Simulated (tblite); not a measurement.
# Geometry relaxation of C₄H₁₆O₄Si₄ (part 1 of 2)

C₄H₁₆O₄Si₄, computed with GFN2-xTB geometry optimisation, gas phase (tblite 0.8.0).

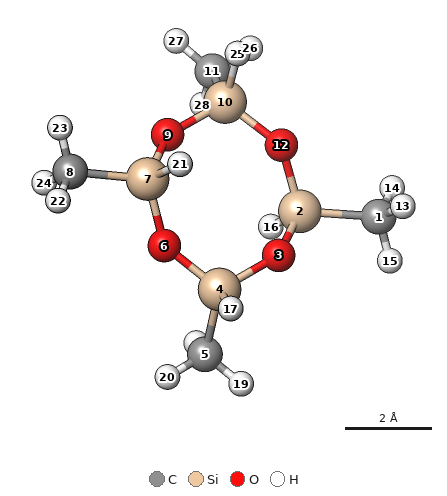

*The starting structure (ball-and-stick view, seen at a tilt; atoms are numbered from 1 in the order of the input).*

Bond lengths as drawn: C–H 1.09 to 1.10 Å, C–Si 1.85 to 1.87 Å, H–Si 1.46 to 1.49 Å and O–Si 1.64 to 1.67 Å.

Results in brief

| quantity | value |
| --- | --- |
| outcome | converged |
| total energy | −1097.8563 eV |
| hardware | 1 CPU thread, shared host |
| wall time | 1.7 s |
| peak memory | 0.22 GiB |

Input
```
{"job": {"xc": "GFN2-xTB", "basis": "xTB", "kind": "relax"}, "charge": 0, "multiplicity": 1}
C      0.499100    -3.787400     0.715300
Si     0.229500    -2.007700     0.222700
O     -1.103300    -1.371100     0.950800
Si    -2.221900    -0.149300     0.727700
C     -3.518400    -0.610700    -0.505700
O     -1.478900     1.269600     0.352700
Si    -0.150000     2.176300     0.772700
C     -0.390900     3.976200     0.393100
O      1.187900     1.556400     0.010400
Si     2.282700     0.333100     0.153400
C      3.286800     0.130700    -1.401500
O      1.546500    -1.080600     0.602300
H      0.636200    -3.877800     1.805900
H      1.372500    -4.205300     0.213300
H     -0.379100    -4.385900     0.445100
H      0.035900    -1.970400    -1.223900
H     -2.906100     0.041800     2.037700
H     -3.075300    -0.766500    -1.502000
H     -4.031000    -1.529400    -0.222800
H     -4.264500     0.182300    -0.593800
H      0.049500     2.060500     2.243200
H     -1.270100     4.372600     0.917500
H      0.481300     4.567800     0.701600
H     -0.559800     4.117000    -0.684100
H      3.223100     0.710800     1.239400
H      4.032100    -0.654600    -1.274400
H      3.812400     1.064800    -1.651900
H      2.652600    -0.136000    -2.244200
```

The first line tells a small driver script what to run in tblite; the rest is the geometry in Å.

Command:
```bash
OMP_NUM_THREADS=1 python <driver script> task.json out
```

What the program printed
```
step      E/eV     max force
  0   -1097.35433    1.830
  1   -1097.51110    0.479
  2   -1097.55368    0.439
  3   -1097.59109    0.407
  4   -1097.61451    0.403
  5   -1097.63554    0.294
  6   -1097.65147    0.274
  7   -1097.66841    0.293
  8   -1097.68303    0.310
  9   -1097.69366    0.181
 10   -1097.70125    0.189
 11   -1097.70904    0.187
 12   -1097.71847    0.235
 13   -1097.72734    0.192
 14   -1097.73309    0.118
 15   -1097.73699    0.116
 16   -1097.74147    0.161
 17   -1097.74681    0.189
 18   -1097.75112    0.132
 19   -1097.75360    0.084
 20   -1097.75549    0.093
 21   -1097.75769    0.101
 22   -1097.76017    0.110
 23   -1097.76223    0.077
 24   -1097.76363    0.080
 25   -1097.76491    0.079
 26   -1097.76671    0.101
 27   -1097.76909    0.104
 28   -1097.77151    0.097
 29   -1097.77353    0.081
 30   -1097.77530    0.087
 31   -1097.77720    0.106
 32   -1097.77976    0.126
 33   -1097.78382    0.160
 34   -1097.79055    0.205
 35   -1097.80022    0.231
 36   -1097.80931    0.200
 37   -1097.81707    0.164
 38   -1097.82342    0.136
 39   -1097.82855    0.137
 40   -1097.83350    0.128
 41   -1097.83675    0.089
 42   -1097.83891    0.097
 43   -1097.84053    0.061
 44   -1097.84195    0.056
 45   -1097.84316    0.059
 46   -1097.84450    0.057
 47   -1097.84590    0.061
 48   -1097.84736    0.070
 49   -1097.84870    0.066
 50   -1097.84974    0.058
 51   -1097.85057    0.043
 52   -1097.85116    0.038
 53   -1097.85116    0.038
 54   -1097.85134    0.032
 55   -1097.85166    0.029
 56   -1097.85184    0.032
 57   -1097.85213    0.030
 58   -1097.85228    0.027
 59   -1097.85241    0.025
 60   -1097.85252    0.032
 61   -1097.85264    0.027
 62   -1097.85273    0.016
 63   -1097.85281    0.019
 64   -1097.85289    0.023
 65   -1097.85298    0.024
 66   -1097.85307    0.022
 67   -1097.85315    0.019
 68   -1097.85323    0.022
 69   -1097.85330    0.026
 70   -1097.85337    0.019
 71   -1097.85343    0.014
 72   -1097.85347    0.014
 73   -1097.85351    0.015
 74   -1097.85355    0.015
 75   -1097.85358    0.011
 76   -1097.85361    0.009
 77   -1097.85364    0.013
 78   -1097.85368    0.017
 79   -1097.85372    0.017
 80   -1097.85376    0.014
 81   -1097.85380    0.013
 82   -1097.85382    0.014
 83   -1097.85384    0.014
 84   -1097.85387    0.013
 85   -1097.85391    0.013
 86   -1097.85396    0.019
 87   -1097.85403    0.023
 88   -1097.85410    0.022
 89   -1097.85417    0.016
 90   -1097.85424    0.026
 91   -1097.85433    0.028
 92   -1097.85441    0.017
 93   -1097.85447    0.017
 94   -1097.85452    0.018
 95   -1097.85459    0.029
 96   -1097.85468    0.032
 97   -1097.85479    0.027
 98   -1097.85489    0.027
 99   -1097.85498    0.022
100   -1097.85508    0.037
101   -1097.85522    0.041
102   -1097.85538    0.030
103   -1097.85551    0.027
104   -1097.85557    0.025
105   -1097.85566    0.023
106   -1097.85573    0.018
107   -1097.85586    0.019
108   -1097.85597    0.026
109   -1097.85609    0.029
110   -1097.85615    0.017
111   -1097.85618    0.009
112   -1097.85620    0.007
113   -1097.85621    0.009
114   -1097.85622    0.008
115   -1097.85623    0.006
116   -1097.85624    0.005
117   -1097.85624    0.005
118   -1097.85625    0.005
119   -1097.85626    0.005
120   -1097.85627    0.005
121   -1097.85627    0.005
122   -1097.85628    0.006
123   -1097.85629    0.004
124   -1097.85629    0.004
```

Trajectory as extended XYZ (Å, eV, eV/Å), 12 frames, from step=0 to step=124
```
28
Properties=species:S:1:pos:R:3:forces:R:3 step=0 energy=-1097.35433
C     0.4991   -3.7874    0.7153   -0.1040  -0.4620   0.6980
Si    0.2295   -2.0077    0.2227   -0.0030   1.2510   0.1710
O    -1.1033   -1.3711    0.9508   -0.2170   0.5100  -0.5000
Si   -2.2219   -0.1493    0.7277    1.2490   0.0630   1.3360
C    -3.5184   -0.6107   -0.5057   -0.3670  -0.1080  -1.1810
O    -1.4789    1.2696    0.3527    0.4730   0.0050   0.2730
Si   -0.1500    2.1763    0.7727    0.2620  -1.7290   0.3490
C    -0.3909    3.9762    0.3931   -0.2550   0.8000  -0.5620
O     1.1879    1.5564    0.0104   -0.3970  -0.0780   0.4090
Si    2.2827    0.3331    0.1534   -0.6310   0.0220   1.1390
C     3.2868    0.1307   -1.4015    0.2630   0.2290  -0.6740
O     1.5465   -1.0806    0.6023   -0.2130   0.2840  -0.4570
H     0.6362   -3.8778    1.8059    0.0170  -0.1080  -0.5290
H     1.3725   -4.2053    0.2133   -0.2080   0.0670   0.1830
H    -0.3791   -4.3859    0.4451    0.3570   0.1580   0.0970
H     0.0359   -1.9704   -1.2239   -0.0280   0.1050  -0.1690
H    -2.9061    0.0418    2.0377    0.4610  -0.1160  -0.2440
H    -3.0753   -0.7665   -1.5020   -0.3060   0.0190   0.2930
H    -4.0310   -1.5294   -0.2228    0.1020   0.1640  -0.0380
H    -4.2645    0.1823   -0.5938    0.1250  -0.2230  -0.0330
H     0.0495    2.0605    2.2432   -0.0400  -0.1260  -0.3840
H    -1.2701    4.3726    0.9175    0.3570  -0.1590  -0.2070
H     0.4813    4.5678    0.7016   -0.3790  -0.2510  -0.2240
H    -0.5598    4.1170   -0.6841    0.1220   0.1950   0.3990
H     3.2231    0.7108    1.2394   -0.4390  -0.2160  -0.0680
H     4.0321   -0.6546   -1.2744   -0.1330   0.1570  -0.0540
H     3.8124    1.0648   -1.6519   -0.2110  -0.4560   0.0600
H     2.6526   -0.1360   -2.2442    0.1450   0.0010  -0.0860
28
Properties=species:S:1:pos:R:3:forces:R:3 step=11 energy=-1097.70904
C     0.4908   -3.7401    0.7624   -0.0150   0.1240  -0.0720
Si    0.2222   -1.9565    0.1820   -0.0050  -0.0430  -0.0620
O    -1.1013   -1.3440    0.8937   -0.0040  -0.0450  -0.0220
Si   -2.1891   -0.1429    0.7693   -0.0570   0.0100  -0.1470
C    -3.4895   -0.5853   -0.5463    0.0850   0.0420   0.1220
O    -1.4522    1.2587    0.3960   -0.0150   0.0010   0.0160
Si   -0.1399    2.1169    0.8222   -0.0090   0.1010  -0.0720
C    -0.3994    3.9351    0.3412    0.0250  -0.1550   0.0650
O     1.1760    1.5470    0.0566    0.0130  -0.0020   0.0150
Si    2.2622    0.3434    0.1889    0.0120  -0.0190  -0.1110
C     3.2481    0.1482   -1.4248   -0.0670   0.0180   0.1180
O     1.5231   -1.0598    0.5514    0.0130  -0.0130  -0.0320
H     0.6432   -3.8697    1.8301   -0.0170   0.1280  -0.0570
H     1.3597   -4.1439    0.2513   -0.0400  -0.0490   0.0590
H    -0.3718   -4.3344    0.4768    0.0550  -0.0340   0.0370
H     0.0263   -1.9107   -1.2753    0.0130  -0.0110   0.0820
H    -2.7396   -0.0044    2.1135    0.0400  -0.0530   0.0260
H    -3.0769   -0.7590   -1.5392    0.0290   0.0550   0.1320
H    -3.9804   -1.5036   -0.2296   -0.0120   0.0840  -0.0860
H    -4.2488    0.1886   -0.6284    0.0580  -0.0720  -0.0070
H     0.0626    1.9769    2.2688   -0.0100   0.0030  -0.0790
H    -1.2625    4.3159    0.8804    0.0660   0.0440  -0.0640
H     0.4719    4.5032    0.6557   -0.0880   0.0280  -0.0450
H    -0.5575    4.1289   -0.7177    0.0300  -0.1520   0.1050
H     3.0949    0.6291    1.3541   -0.0330  -0.0600   0.0160
H     3.9836   -0.6396   -1.2745   -0.0280   0.0790  -0.0670
H     3.7827    1.0610   -1.6732   -0.0310  -0.0650  -0.0040
H     2.6406   -0.1316   -2.2847   -0.0050   0.0560   0.1340
28
Properties=species:S:1:pos:R:3:forces:R:3 step=22 energy=-1097.76017
C     0.4874   -3.7107    0.7587   -0.0020   0.0090  -0.0010
Si    0.2126   -1.9581    0.1120    0.0040  -0.0440  -0.0040
O    -1.1023   -1.3616    0.8468    0.0050  -0.0340  -0.0170
Si   -2.1765   -0.1461    0.7918   -0.0380  -0.0740  -0.0720
C    -3.4680   -0.5541   -0.5320   -0.0080   0.0090  -0.0180
O    -1.4514    1.2545    0.4022   -0.0320   0.0030   0.0510
Si   -0.1348    2.0964    0.8392   -0.0060   0.0750  -0.0040
C    -0.3956    3.8955    0.3331   -0.0110   0.0530  -0.0370
O     1.1771    1.5413    0.0620    0.0440   0.0100   0.0380
Si    2.2560    0.3364    0.2139    0.0320  -0.0650  -0.0670
C     3.2239    0.1750   -1.4051    0.0090   0.0130  -0.0210
O     1.5128   -1.0762    0.5076   -0.0060  -0.0410  -0.0190
H     0.6296   -3.7311    1.8361   -0.0080  -0.0070  -0.0540
H     1.3660   -4.1511    0.2974   -0.0350   0.0010   0.0400
H    -0.3648   -4.3403    0.5216    0.0470   0.0140   0.0320
H     0.0174   -1.8943   -1.3393    0.0050  -0.0240   0.0210
H    -2.6477   -0.0666    2.1689   -0.0310   0.0110   0.0070
H    -3.0017   -0.7042   -1.5051   -0.0440   0.0350   0.0680
H    -3.9760   -1.4793   -0.2680    0.0280   0.0840  -0.0280
H    -4.2225    0.2207   -0.6364    0.0630  -0.0350   0.0180
H     0.0691    1.9347    2.2760    0.0050   0.0090   0.0470
H    -1.2638    4.3125    0.8340    0.0190  -0.0400  -0.0330
H     0.4620    4.5011    0.6093   -0.0150  -0.0480  -0.0220
H    -0.5461    4.0054   -0.7368   -0.0020  -0.0030   0.0120
H     3.0346    0.5494    1.4276    0.0290   0.0200  -0.0010
H     3.9635   -0.6162   -1.3078   -0.0390   0.0580  -0.0080
H     3.7490    1.0867   -1.6742   -0.0400  -0.0250   0.0320
H     2.5693   -0.0923   -2.2330    0.0280   0.0370   0.0390
28
Properties=species:S:1:pos:R:3:forces:R:3 step=33 energy=-1097.78382
C     0.4919   -3.7306    0.7804   -0.0030   0.0760  -0.0130
Si    0.2117   -2.0045    0.0664   -0.0110   0.0120   0.0090
O    -1.1142   -1.4119    0.7914    0.0630   0.0450  -0.0160
Si   -2.1711   -0.1783    0.8064    0.0280  -0.0710   0.0400
C    -3.4561   -0.5030   -0.5401    0.0030   0.0270   0.0290
O    -1.4442    1.2408    0.5045   -0.0450  -0.0480  -0.0500
Si   -0.1275    2.1019    0.8891   -0.0130  -0.0440   0.0030
C    -0.4003    3.8610    0.2799   -0.0020   0.1230  -0.0040
O     1.1997    1.5277    0.1606    0.0260  -0.0170  -0.0630
Si    2.2617    0.3036    0.2304   -0.0040  -0.0690   0.0220
C     3.1992    0.2218   -1.4060    0.0280   0.0270  -0.0120
O     1.5214   -1.1248    0.4470   -0.0780   0.0080   0.0150
H     0.6270   -3.6683    1.8590   -0.0130  -0.1290  -0.0940
H     1.3782   -4.1875    0.3498   -0.0600   0.0070   0.0680
H    -0.3564   -4.3769    0.5725    0.0840   0.0300   0.0720
H     0.0163   -1.9540   -1.3878    0.0140  -0.0310   0.0800
H    -2.6657   -0.1268    2.1802    0.0220  -0.0630  -0.0370
H    -2.9857   -0.6218   -1.5139   -0.0640   0.0350   0.0260
H    -3.9921   -1.4210   -0.3168   -0.0010   0.0390  -0.0390
H    -4.1809    0.3014   -0.6008   -0.0130  -0.0150  -0.0600
H     0.0723    1.9844    2.3277    0.0100   0.0550   0.1170
H    -1.2675    4.2932    0.7618   -0.0970   0.0220   0.0170
H     0.4500    4.4783    0.5372    0.1030   0.0590   0.0110
H    -0.5455    3.9399   -0.7917   -0.0120  -0.0840  -0.0490
H     3.0666    0.4983    1.4316    0.0000  -0.0670   0.0010
H     3.9544   -0.5563   -1.3574   -0.0040   0.0060  -0.0190
H     3.7012    1.1559   -1.6278    0.0120   0.0320  -0.0500
H     2.5346   -0.0152   -2.2331    0.0240   0.0330  -0.0040
28
Properties=species:S:1:pos:R:3:forces:R:3 step=45 energy=-1097.84316
C     0.5117   -3.7907    0.8818    0.0020   0.0120  -0.0120
Si    0.2185   -2.1442    0.0002   -0.0020   0.0040   0.0170
O    -1.1233   -1.5018    0.6413   -0.0070   0.0240  -0.0300
Si   -2.1537   -0.2637    0.8251    0.0070   0.0100   0.0330
C    -3.4414   -0.3078   -0.5654    0.0270   0.0230   0.0150
O    -1.4005    1.1731    0.7908    0.0070   0.0050  -0.0360
Si   -0.1098    2.1231    1.0451   -0.0070  -0.0290  -0.0240
C    -0.4069    3.7661    0.1488    0.0100  -0.0360   0.0120
O     1.2424    1.4591    0.4428   -0.0190   0.0130  -0.0350
Si    2.2686    0.2178    0.2483   -0.0040   0.0110   0.0370
C     3.1402    0.4083   -1.4240   -0.0260   0.0170   0.0210
O     1.5126   -1.2156    0.2951   -0.0040   0.0190  -0.0260
H     0.6344   -3.6338    1.9499   -0.0010  -0.0380   0.0140
H     1.4049   -4.2841    0.5154    0.0280   0.0180  -0.0150
H    -0.3199   -4.4716    0.7385   -0.0290   0.0160   0.0010
H     0.0335   -2.2030   -1.4516    0.0110  -0.0440   0.0280
H    -2.6701   -0.4444    2.1788   -0.0120   0.0030  -0.0060
H    -2.9746   -0.3260   -1.5461    0.0280   0.0070  -0.0230
H    -4.0628   -1.1936   -0.4853    0.0180  -0.0290   0.0210
H    -4.0990    0.5531   -0.5297   -0.0120   0.0540   0.0200
H     0.0678    2.2484    2.4906   -0.0010  -0.0100   0.0010
H    -1.2972    4.2601    0.5232   -0.0320  -0.0440   0.0040
H     0.4236    4.4474    0.2987    0.0470  -0.0270   0.0030
H    -0.5298    3.6283   -0.9212   -0.0110  -0.0010  -0.0270
H     3.1344    0.1932    1.4238    0.0100  -0.0020  -0.0130
H     3.9324   -0.3258   -1.5287   -0.0090  -0.0290   0.0160
H     3.5904    1.3883   -1.5326    0.0050   0.0540   0.0170
H     2.4523    0.2671   -2.2532   -0.0220  -0.0020  -0.0110
```

Hardware: one thread of Arm Neoverse V2. The machine was shared with other jobs.
